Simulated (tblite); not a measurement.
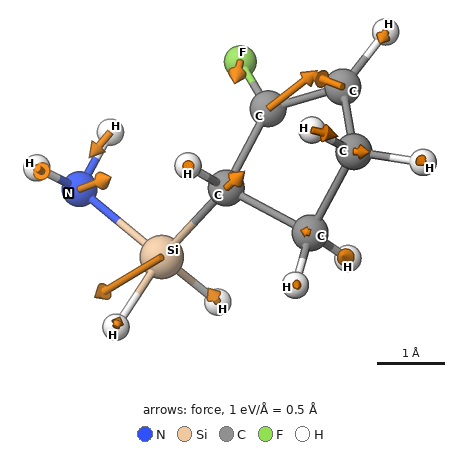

Starting geometry of C5H10FNSi with the computed forces as orange arrows. A ball-and-stick model, seen at a tilt.

Theory: tblite 0.8.0, GFN2-xTB geometry optimisation, gas phase. 

What follows when this structure is relaxed?

It isn't relaxed: the largest force vector, on the Si atom, is 3.10 eV/Å. The final displacements have little in common with the starting forces (cosine between the two patterns 0.21). The largest move after the best rigid fit is that of an H atom, 1.80 Å. By element the largest moves are H 1.80 Å, F 1.22 Å, C 0.71 Å, Si 0.26 Å, N 0.16 Å. Among the contacts that change: C–Si 1.821 → 1.915 Å, N–Si 1.793 → 1.716 Å, H–N 1.041 → 1.008 Å, C–H 1.121 → 1.091 Å. Among the angles between lasting bonds that change: Si–N–H 107.1° → 119.8°, Si–N–H 108.1° → 119.3°, C–C–F 128.5° → 119.6°. Among other motions, torsion angles change about C–C by about 75°, C–C by about 70°, C–C by about 45°. After 203 geometry steps the energy has fallen by 18.9 kcal/mol.

Time and hardware: the GFN2-xTB geometry optimisation behind this (18 atoms in its input) took 4.8 s on one thread of Intel Xeon at 2.5 GHz, with a peak memory of 0.18 GiB. The host was shared with other jobs.
